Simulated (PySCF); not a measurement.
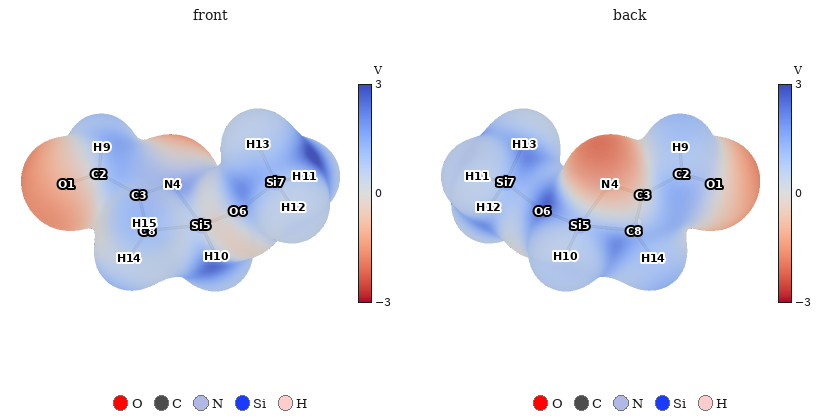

The picture shows: C$_{3}$H$_{7}$NO$_{2}$Si$_{2}$. The electrostatic potential painted on the density surface at 0.004 e/bohr³, seen from the front and from behind; the colour scale runs from red (negative) to blue (positive).

Geometry: GFN2-xTB.

All numbers below come from PBE0/pcSseg-1, SCF density, gas phase, non-relativistic (PySCF 2.14.0).

Input file:

```
{"job": {"kind": "nmr", "xc": "PBE0", "basis": "pcSseg-1"}, "charge": 0, "multiplicity": 1}
O     -3.593756     1.273881    -0.848712
C     -2.773807     0.473252    -1.214161
C     -1.608938     0.043699    -0.420760
N     -0.808638    -0.880466    -0.819258
Si     0.160658    -0.810437     0.689203
O      1.680206    -0.319901     0.532830
Si     3.130689    -0.126469    -0.190337
C     -1.171429     0.555811     0.916704
H     -2.830799    -0.022987    -2.200892
H      0.116178    -2.010480     1.497672
H      3.600611    -1.455210    -0.570565
H      3.931857     0.486272     0.865607
H      2.946906     0.749336    -1.344500
H     -1.930617     0.456621     1.688087
H     -0.853536     1.595068     0.880205
```

Run with:

```sh
OMP_NUM_THREADS=1 python probes_run.py task.json out
```

Question: Describe the electrostatic potential map.

Answer: The most negative region (about −2.0 V, or −46 kcal/mol for a unit charge) lies over N4, the most positive (about +2.8 V, or +65 kcal/mol for a unit charge) over Si7. N4 is a likely acceptor of a hydrogen bond.

Time and hardware: the PBE0/pcSseg-1 NMR shielding run behind this (15 atoms in its input) took 73 s of wall time on one thread of Arm Neoverse N1, with a peak memory of 0.83 GiB. The host was shared, so the time is rough.
